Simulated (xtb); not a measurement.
## Geometry relaxation, with input and output: CH₅ClSSn (part 2 of 3)

CH₅ClSSn, SMILES C[S][SnH2][Cl]; GFN2-xTB, ALPB solvent dmso (xtb 6.7.1). The geometry was optimised with GFN2-xTB.

Geometry of the input (Å):
```
C  -0.0815  1.3820  -0.9765
S  1.3093  0.6223  -0.0842
Sn 0.2649  -1.2417  1.0404
Cl -1.3833  -2.0202  -0.3790
H  -0.5982  0.6363  -1.5714
H  -0.7591  1.8601  -0.2776
H  0.3660  2.1276  -1.6254
H  1.4013  -2.4899  1.3392
H  -0.5195  -0.8764  2.5345
```

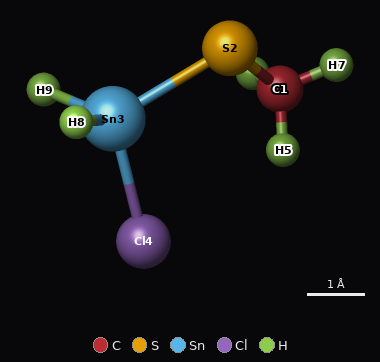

The geometry at step 2 of the log (ball-and-stick view, seen at a tilt; atoms are numbered from 1 in the order of the input).

## What the program printed, continued
```
 iter      E             dE          RMSdq      gap      omega  full diag
   1    -14.7054562 -0.147055E+02  0.415E-01    2.75       0.0  T
   2    -14.7054719 -0.157143E-04  0.223E-01    2.74       1.0  T
   3    -14.7054708  0.108151E-05  0.761E-02    2.73       1.0  T
   4    -14.7054708  0.120876E-07  0.280E-02    2.73       1.2  T
   5    -14.7054734 -0.258096E-05  0.268E-02    2.73       1.2  T
   6    -14.7054742 -0.783217E-06  0.815E-03    2.73       4.1  T
   7    -14.7054742 -0.467032E-07  0.456E-03    2.73       7.3  T
   8    -14.7054743 -0.345038E-07  0.254E-03    2.73      13.1  T
   9    -14.7054743 -0.147573E-07  0.111E-03    2.73      29.9  T
  10    -14.7054743 -0.204057E-08  0.656E-04    2.73      50.8  T
  11    -14.7054743 -0.475668E-09  0.401E-04    2.73      83.2  T
     SCC iter.                  ...        0 min,  0.005 sec
     gradient                   ...        0 min,  0.005 sec
 * total energy  :   -14.6364035 Eh     change        0.1885377E-04 Eh
   gradient norm :     0.0027736 Eh/α   predicted    -0.1370267E-04 (-172.68%)
   displ. norm   :     0.0222623 α      lambda       -0.3719792E-04
   maximum displ.:     0.0147735 α      in ANC's #5, #7, #2, ...

........................................................................
.............................. CYCLE    5 ..............................
........................................................................

 iter      E             dE          RMSdq      gap      omega  full diag
   1    -14.7054944 -0.147055E+02  0.203E-01    2.73       0.0  T
   2    -14.7054977 -0.332269E-05  0.112E-01    2.73       1.0  T
   3    -14.7054980 -0.293168E-06  0.269E-02    2.74       1.2  T
   4    -14.7054981 -0.956557E-07  0.102E-02    2.74       3.3  T
   5    -14.7054981  0.326776E-08  0.540E-03    2.74       6.2  T
   6    -14.7054981 -0.224993E-07  0.515E-03    2.74       6.5  T
   7    -14.7054982 -0.293606E-07  0.198E-03    2.74      16.8  T
   8    -14.7054982 -0.693192E-08  0.987E-04    2.74      33.8  T
   9    -14.7054982 -0.248413E-08  0.474E-04    2.74      70.4  T
     SCC iter.                  ...        0 min,  0.004 sec
     gradient                   ...        0 min,  0.002 sec
 * total energy  :   -14.6364282 Eh     change       -0.2468922E-04 Eh
   gradient norm :     0.0009511 Eh/α   predicted    -0.1860739E-04 ( -24.63%)
   displ. norm   :     0.0266641 α      lambda       -0.8965271E-05
   maximum displ.:     0.0153376 α      in ANC's #4, #8, #7, ...

........................................................................
.............................. CYCLE    6 ..............................
........................................................................

 iter      E             dE          RMSdq      gap      omega  full diag
   1    -14.7054037 -0.147054E+02  0.120E-01    2.71       0.0  T
   2    -14.7054052 -0.156573E-05  0.591E-02    2.72       1.0  T
   3    -14.7054041  0.114460E-05  0.350E-02    2.72       1.0  T
   4    -14.7054056 -0.153495E-05  0.122E-02    2.72       2.7  T
   5    -14.7054057 -0.270019E-07  0.617E-03    2.72       5.4  T
   6    -14.7054057 -0.441621E-07  0.309E-03    2.72      10.8  T
   7    -14.7054057 -0.186919E-07  0.140E-03    2.72      23.8  T
   8    -14.7054057 -0.322577E-08  0.689E-04    2.72      48.3  T
   9    -14.7054057 -0.791902E-09  0.164E-04    2.72     202.9  T
     SCC iter.                  ...        0 min,  0.003 sec
     gradient                   ...        0 min,  0.002 sec
 * total energy  :   -14.6364291 Eh     change       -0.9546507E-06 Eh
   gradient norm :     0.0009162 Eh/α   predicted    -0.4484649E-05 ( 369.77%)
   displ. norm   :     0.0177324 α      lambda       -0.6138167E-05
   maximum displ.:     0.0112111 α      in ANC's #8, #3, #1, ...

   *** GEOMETRY OPTIMIZATION CONVERGED AFTER 6 ITERATIONS ***

------------------------------------------------------------------------
 total energy gain   :        -0.0001197 Eh       -0.0751 kcal/mol
 total RMSD          :         0.0254827 a0        0.0135 Å
 total power (kW/mol):        -0.0523837 (step)   -4.4348 (real)
------------------------------------------------------------------------

 ANCopt (total)                0 d,  0 h,  0 min,  0.071 sec
 optimizer setup                ...        0 min,  0.000 sec (  0.138%)
 model hessian                  ...        0 min,  0.000 sec (  0.461%)
 ANC generation                 ...        0 min,  0.000 sec (  0.211%)
 coordinate transformation      ...        0 min,  0.000 sec (  0.063%)
 single point calculation       ...        0 min,  0.068 sec ( 96.204%)
 optimization log               ...        0 min,  0.000 sec (  0.655%)
 hessian update                 ...        0 min,  0.000 sec (  0.080%)
 rational function              ...        0 min,  0.001 sec (  0.938%)

================
 final structure:
================
$coord
       -0.15385354589780        2.62685684802713       -1.85063921993890      c
        2.47705345725149        1.16336423335544       -0.18060757401263      s
        0.50880104976900       -2.35008922178589        1.99861198151116      sn
       -2.62649202647641       -3.86003360041298       -0.70433897631701      cl
       -1.14055283402012        1.22226331842482       -2.97115774922357      h
       -1.41854829831960        3.53312163317967       -0.51776807468818      h
        0.70114873275681        4.03017358441322       -3.07618545237231      h
        2.65088419233934       -4.71494204243509        2.51149386472367      h
       -0.99847852192672       -1.65069585550433        4.79061009757977      h
$end

 Bond Distances (Angstroems)
 ---------------------------
C1-S2=1.8218         C1-H5=1.0848         C1-H6=1.0841         C1-H7=1.0848         S2-C1=1.8218         S2-Sn3=2.4231
Sn3-S2=2.4231        Sn3-Cl4=2.3317       Sn3-H8=1.7102        Sn3-H9=1.7193        Cl4-Sn3=2.3317       H5-C1=1.0848
H6-C1=1.0841         H7-C1=1.0848         H8-Sn3=1.7102        H9-Sn3=1.7193
 C  H  Rav=1.0846 sigma=0.0003  Rmin=1.0841  Rmax=1.0848     3
 S  C  Rav=1.8218 sigma=0.0000  Rmin=1.8218  Rmax=1.8218     1
 Sn H  Rav=1.7147 sigma=0.0046  Rmin=1.7102  Rmax=1.7193     2
 Sn S  Rav=2.4231 sigma=0.0000  Rmin=2.4231  Rmax=2.4231     1
 Sn Cl Rav=2.3317 sigma=0.0000  Rmin=2.3317  Rmax=2.3317     1

 selected bond angles (degree)
 --------------------
H5-C1-S2=109.98                H6-C1-S2=110.13                H6-C1-H5=111.20                H7-C1-S2=105.21
H7-C1-H5=110.06                H7-C1-H6=110.10                Sn3-S2-C1=103.21               Cl4-Sn3-S2=106.07
H8-Sn3-S2=110.62               H8-Sn3-Cl4=108.56              H9-Sn3-S2=116.31               H9-Sn3-Cl4=105.71
H9-Sn3-H8=109.19

 selected dihedral angles (degree)
 ---------------------------------
Sn3-S2-C1-H5=307.00           Sn3-S2-C1-H6= 69.89           Sn3-S2-C1-H7=188.51           Cl4-Sn3-S2-C1= 35.78
H8-Sn3-S2-C1=153.31           H9-Sn3-S2-C1=278.60
           -------------------------------------------------
          |                Final Singlepoint                |
           -------------------------------------------------

          ...................................................
          :                      SETUP                      :
          :.................................................:
          :  # basis functions                  39          :
          :  # atomic orbitals                  36          :
          :  # shells                           16          :
          :  # electrons                        26          :
          :  max. iterations                   250          :
          :  Hamiltonian                  GFN2-xTB          :
          :  restarted?                      false          :
          :  GBSA solvation                   true          :
          :  PC potential                    false          :
          :  electronic temp.          300.0000000     K    :
          :  accuracy                    1.0000000          :
          :  -> integral cutoff          0.2500000E+02      :
          :  -> integral neglect         0.1000000E-07      :
          :  -> SCF convergence          0.1000000E-05 Eh   :
          :  -> wf. convergence          0.1000000E-03 e    :
          :  Broyden damping             0.4000000          :
          :  net charge                          0          :
          :  unpaired electrons                  0          :
          ...................................................

 iter      E             dE          RMSdq      gap      omega  full diag
   1    -14.7054057 -0.147054E+02  0.104E-04    2.72       0.0  T
   2    -14.7054057 -0.994582E-11  0.911E-05    2.72     365.9  T
   3    -14.7054057 -0.736122E-11  0.676E-05    2.72     492.7  T

   *** convergence criteria satisfied after 3 iterations ***

         #    Occupation            Energy/Eh            Energy/eV
      -------------------------------------------------------------
         1        2.0000           -1.0589965             -28.8168
       ...           ...                  ...                  ...
         7        2.0000           -0.4844079             -13.1814
         8        2.0000           -0.4642063             -12.6317
         9        2.0000           -0.4629373             -12.5972
        10        2.0000           -0.4463127             -12.1448
        11        2.0000           -0.4366205             -11.8810
        12        2.0000           -0.4248266             -11.5601
        13        2.0000           -0.3825140             -10.4087 (HOMO)
        14                         -0.2826494              -7.6913 (LUMO)
        15                         -0.2061235              -5.6089
        16                         -0.1611709              -4.3857
        17                         -0.1523771              -4.1464
        18                         -0.1311062              -3.5676
       ...                                ...                  ...
        36                          0.6320796              17.1998
      -------------------------------------------------------------
                  HL-Gap            0.0998646 Eh            2.7175 eV
             Fermi-level           -0.3325817 Eh           -9.0500 eV

 SCC (total)                   0 d,  0 h,  0 min,  0.006 sec
 SCC setup                      ...        0 min,  0.001 sec ( 20.804%)
 Dispersion                     ...        0 min,  0.000 sec (  0.414%)
 classical contributions        ...        0 min,  0.000 sec (  0.132%)
 integral evaluation            ...        0 min,  0.001 sec ( 18.506%)
 iterations                     ...        0 min,  0.001 sec ( 23.799%)
 molecular gradient             ...        0 min,  0.002 sec ( 34.336%)
 printout                       ...        0 min,  0.000 sec (  1.891%)

         :::::::::::::::::::::::::::::::::::::::::::::::::::::
         ::                     SUMMARY                     ::
         :::::::::::::::::::::::::::::::::::::::::::::::::::::
         :: total energy             -14.636429143495 Eh    ::
         :: total w/o Gsasa/hb       -14.628214756196 Eh    ::
         :: gradient norm              0.000917710692 Eh/a0 ::
         :: HOMO-LUMO gap              2.717453992516 eV    ::
         ::.................................................::
         :: SCC energy               -14.705397402497 Eh    ::
         :: -> isotropic ES            0.008263065106 Eh    ::
         :: -> anisotropic ES          0.000203062645 Eh    ::
         :: -> anisotropic XC          0.006458749827 Eh    ::
         :: -> dispersion             -0.006568185765 Eh    ::
         :: -> Gsolv                  -0.010392583442 Eh    ::
         ::    -> Gelec               -0.002178196142 Eh    ::
         ::    -> Gsasa               -0.014833466967 Eh    ::
         ::    -> Ghb                 -0.000575614381 Eh    ::
         ::    -> Gshift               0.007194694049 Eh    ::
         :: repulsion energy           0.068968259002 Eh    ::
         :: add. restraining           0.000000000000 Eh    ::
         :: total charge              -0.000000000000 e     ::
         :::::::::::::::::::::::::::::::::::::::::::::::::::::

           -------------------------------------------------
          |                Property Printout                |
           -------------------------------------------------

    * Orbital Energies and Occupations

         #    Occupation            Energy/Eh            Energy/eV
      -------------------------------------------------------------
         1        2.0000           -1.0589965             -28.8168
         2        2.0000           -0.8059995             -21.9324
         3        2.0000           -0.7156843             -19.4748
         4        2.0000           -0.6093018             -16.5799
         5        2.0000           -0.5082242             -13.8295
         6        2.0000           -0.5068480             -13.7920
         7        2.0000           -0.4844079             -13.1814
         8        2.0000           -0.4642063             -12.6317
         9        2.0000           -0.4629373             -12.5972
        10        2.0000           -0.4463127             -12.1448
        11        2.0000           -0.4366205             -11.8810
        12        2.0000           -0.4248266             -11.5601
        13        2.0000           -0.3825140             -10.4087 (HOMO)
        14                         -0.2826494              -7.6913 (LUMO)
        15                         -0.2061235              -5.6089
        16                         -0.1611709              -4.3857
        17                         -0.1523771              -4.1464
        18                         -0.1311062              -3.5676
        19                         -0.0696619              -1.8956
        20                         -0.0315989              -0.8598
        21                          0.0019830               0.0540
        22                          0.0051934               0.1413
        23                          0.0131186               0.3570
        24                          0.0190414               0.5181
       ...                                ...                  ...
        36                          0.6320796              17.1998
      -------------------------------------------------------------
                  HL-Gap            0.0998646 Eh            2.7175 eV
             Fermi-level           -0.3325817 Eh           -9.0500 eV

     #   Z          covCN         q      C6AA      α(0)
     1   6 c        3.748    -0.055    21.636     6.634
     2  16 s        1.848    -0.247   151.660    20.728
     3  50 sn       3.535     0.263   322.771    32.860
     4  17 cl       0.807    -0.243   106.755    15.806
     5   1 h        0.925     0.064     2.148     2.292
     6   1 h        0.925     0.063     2.160     2.298
     7   1 h        0.925     0.077     2.007     2.216
     8   1 h        0.924     0.034     2.526     2.486
     9   1 h        0.922     0.044     2.400     2.423

 Mol. C6AA /au·bohr⁶  :       2766.454266
 Mol. C8AA /au·bohr⁸  :     163298.556339
 Mol. α(0) /au        :         87.741724

Wiberg/Mayer (AO) data.
largest (>0.10) Wiberg bond orders for each atom

 ---------------------------------------------------------------------------
     #   Z sym  total        # sym  WBO       # sym  WBO       # sym  WBO
 ---------------------------------------------------------------------------
     1   6 c    3.969 --     2 s    1.004     6 h    0.988     5 h    0.984
                             7 h    0.974
     2  16 s    2.144 --     1 c    1.004     3 sn   0.737     9 h    0.146
                             8 h    0.135
     3  50 sn   2.974 --     4 cl   0.938     2 s    0.737     8 h    0.648
                             9 h    0.633
     4  17 cl   1.208 --     3 sn   0.938
     5   1 h    0.996 --     1 c    0.984
     6   1 h    0.996 --     1 c    0.988
     7   1 h    0.990 --     1 c    0.974
     8   1 h    0.995 --     3 sn   0.648     2 s    0.135     9 h    0.128
     9   1 h    0.998 --     3 sn   0.633     2 s    0.146     8 h    0.128
 ---------------------------------------------------------------------------

Topologies differ in total number of bonds
Writing topology from bond orders to xtbtopo.mol

molecular dipole:
                 x           y           z       tot (Debye)
 q only:        0.107       0.268       0.678
   full:       -0.176       0.428       0.336       1.455
molecular quadrupole (traceless):
                xx          xy          yy          xz          yz          zz
 q only:       -4.297      -6.025      -0.203       0.044      -5.453       4.500
  q+dip:       -4.792      -6.135       0.091      -0.566      -3.008       4.702
   full:       -4.932      -5.640       1.142      -0.141      -4.651       3.790

           -------------------------------------------------
          |                Geometry Summary                 |
           -------------------------------------------------

      molecular mass/u    :      203.2782772
   center of mass at/Å    :        0.1162442      -0.8969022       0.4816177
  moments of inertia/u·Å² :        0.1719055E+03   0.3086972E+03   0.4546999E+03
rotational constants/cm⁻¹ :        0.9806335E-01   0.5460895E-01   0.3707419E-01

 * 7 selected distances

     #   Z          #   Z                                           value/Å
     2  16 s        3  50 sn                                      2.4231102 (max)
     3  50 sn       4  17 cl                                      2.3317413
     1   6 c        5   1 h                                       1.0847515
     1   6 c        6   1 h                                       1.0841439 (min)
     1   6 c        7   1 h                                       1.0847863
     3  50 sn       8   1 h                                       1.7101595
     3  50 sn       9   1 h                                       1.7193210

 * 4 distinct bonds (by element types)

   Z      Z             #   av. dist./Å        max./Å        min./Å
   1 H    6 C           3     1.0845605     1.0847863     1.0841439
   1 H   50 Sn          2     1.7147402     1.7193210     1.7101595
  16 S   50 Sn          1     2.4231102     2.4231102     2.4231102
  17 Cl  50 Sn          1     2.3317413     2.3317413     2.3317413

optimized geometry written to: xtbopt.coord

           -------------------------------------------------
          | TOTAL ENERGY              -14.636429143495 Eh   |
          | GRADIENT NORM               0.000917710692 Eh/α |
          | HOMO-LUMO GAP               2.717453992516 eV   |
           -------------------------------------------------

------------------------------------------------------------------------
------------------------------------------------------------------------
 total:
 *  cpu-time:     0 d,  0 h,  0 min,  0.113 sec
 * ratio c/w:     0.865 speedup
 SCF:
 *  cpu-time:     0 d,  0 h,  0 min,  0.019 sec
 * ratio c/w:     0.793 speedup
 ANC optimizer:
 *  cpu-time:     0 d,  0 h,  0 min,  0.076 sec
 * ratio c/w:     0.968 speedup
```

## Trajectory as extended XYZ (Å, eV, eV/Å), 6 frames, from step=0 to step=5
```
9
Properties=species:S:1:pos:R:3 step=0 energy=-398.27427
C    -0.0815    1.3820   -0.9765
S     1.3093    0.6223   -0.0842
Sn    0.2649   -1.2417    1.0404
Cl   -1.3833   -2.0202   -0.3790
H    -0.5982    0.6363   -1.5714
H    -0.7591    1.8601   -0.2776
H     0.3660    2.1276   -1.6254
H     1.4013   -2.4899    1.3392
H    -0.5195   -0.8764    2.5345
9
Properties=species:S:1:pos:R:3 step=1 energy=-398.27422
C    -0.0824    1.3885   -0.9809
S     1.3057    0.6181   -0.0914
Sn    0.2804   -1.2492    1.0804
Cl   -1.3808   -2.0236   -0.3802
H    -0.6001    0.6433   -1.5757
H    -0.7571    1.8653   -0.2785
H     0.3681    2.1333   -1.6285
H     1.4101   -2.5116    1.3162
H    -0.5439   -0.8640    2.5387
9
Properties=species:S:1:pos:R:3 step=2 energy=-398.27734
C    -0.0814    1.3871   -0.9788
S     1.3106    0.6217   -0.0899
Sn    0.2732   -1.2387    1.0583
Cl   -1.3864   -2.0340   -0.3761
H    -0.5984    0.6408   -1.5725
H    -0.7560    1.8643   -0.2767
H     0.3681    2.1316   -1.6275
H     1.4004   -2.4972    1.3280
H    -0.5300   -0.8757    2.5352
9
Properties=species:S:1:pos:R:3 step=3 energy=-398.27683
C    -0.0821    1.3887   -0.9793
S     1.3043    0.6142   -0.0878
Sn    0.2658   -1.2546    1.0554
Cl   -1.3876   -2.0308   -0.3755
H    -0.6012    0.6444   -1.5737
H    -0.7551    1.8679   -0.2773
H     0.3718    2.1315   -1.6267
H     1.4102   -2.4945    1.3315
H    -0.5262   -0.8669    2.5333
9
Properties=species:S:1:pos:R:3 step=4 energy=-398.27750
C    -0.0819    1.3893   -0.9795
S     1.3063    0.6149   -0.0903
Sn    0.2693   -1.2482    1.0577
Cl   -1.3869   -2.0346   -0.3734
H    -0.6016    0.6451   -1.5736
H    -0.7540    1.8683   -0.2765
H     0.3715    2.1322   -1.6272
H     1.4062   -2.4965    1.3290
H    -0.5290   -0.8704    2.5337
```
